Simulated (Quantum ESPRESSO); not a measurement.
## Single-point calculation of SrWN2

The run: single-point calculation of SrWN2 (4 atoms in the cell). Method and program: Kohn-Sham DFT of a periodic cell, RPBE with D3M, PseudoDojo 0.4.1 SR PBE standard (Quantum ESPRESSO 7.5).

The structure was made by swapping elements on the sites of another compound; it need not be a known phase. The volume is scaled by 1.02.

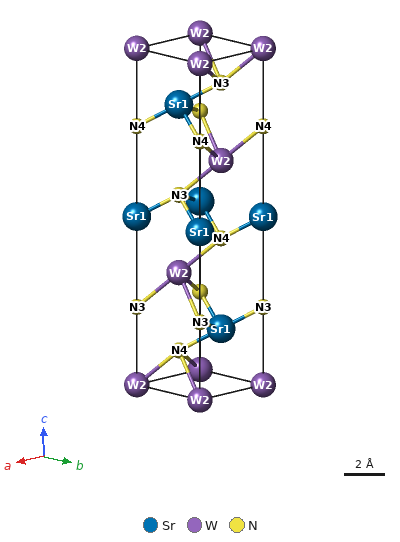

**Figure 1.** The structure as given in the input (ball-and-stick view of the cell 3 times as large as that of the calculation, set on its symmetry axes, seen at an oblique angle; atoms are numbered from 1 in the order of the input). An atom can appear more than once, as a periodic image. Near neighbours in the periodic cell (some may lie outside the picture): Sr has 6 N at 2.45 Å; W has 6 N at 2.86 Å; N has 3 Sr at 2.45 Å and 3 W at 2.86 Å.

### The input
```
&CONTROL
  calculation = 'scf'
  prefix = 'pwscf'
  outdir = './tmp'
  pseudo_dir = './pseudo'
  tprnfor = .true.
  tstress = .true.
  disk_io = 'nowf'
/
&SYSTEM
  ibrav = 0
  nat = 4
  ntyp = 3
  ecutwfc = 84
  nbnd = 25
  input_dft = 'rpbe'
  occupations = 'smearing'
  smearing = 'fd'
  degauss = 0.00734986
  vdw_corr = 'grimme-d3'
  dftd3_version = 5
/
&ELECTRONS
  conv_thr = 8d-10
  electron_maxstep = 120
  mixing_beta = 0.5
/
ATOMIC_SPECIES
Sr    87.6200 Sr.upf
W    183.8400 W.upf
N     14.0070 N.upf
CELL_PARAMETERS angstrom
   1.8465667270    1.0661157928    6.2406145030
  -1.8465667270    1.0661157928    6.2406145030
   0.0000000000   -2.1322315956    6.2406145030
ATOMIC_POSITIONS crystal
Sr     0.5000000000    0.5000000000    0.5000000000
W      0.0000000000    0.0000000000    0.0000000000
N      0.2313000000    0.2313000000    0.2313000000
N      0.7687000000    0.7687000000    0.7687000000
K_POINTS automatic
6 6 6 0 0 0
```

Command:
```bash
OMP_NUM_THREADS=1 pw.x -in pw.in > pw.out
```

### Log
```
This program is part of the open-source Quantum ESPRESSO suite
     for quantum simulation of materials; please cite
         "P. Giannozzi et al., J. Phys.:Condens. Matter 21 395502 (2009);
         "P. Giannozzi et al., J. Phys.:Condens. Matter 29 465901 (2017);
         "P. Giannozzi et al., J. Chem. Phys. 152 154105 (2020);
          URL
     in publications or presentations arising from this work. More details at

     IMPORTANT: XC functional enforced from input :
     Exchange-correlation= RPBE
                           (   1   4  44   4   0   0   0)
     Any further DFT definition will be discarded
     Please, verify this is what you really want

 program stopped due to: functional name unknown
STOP must stop!
```

### Outcome

| quantity | value |
| --- | --- |
| outcome | refused by the program |
| space group (tolerance 0.01 Å) | R-3m (166) |
| hardware | 1 thread of Intel Xeon (Sapphire Rapids), 16 GiB of memory available, shared host |

The program refused the input: “program stopped due to: functional name unknown”

The Quantum ESPRESSO run behind this (4 atoms in its input) lasted 0.1 s of wall time on one thread of Intel Xeon Platinum 8488C (Sapphire Rapids). The machine was shared with other jobs.
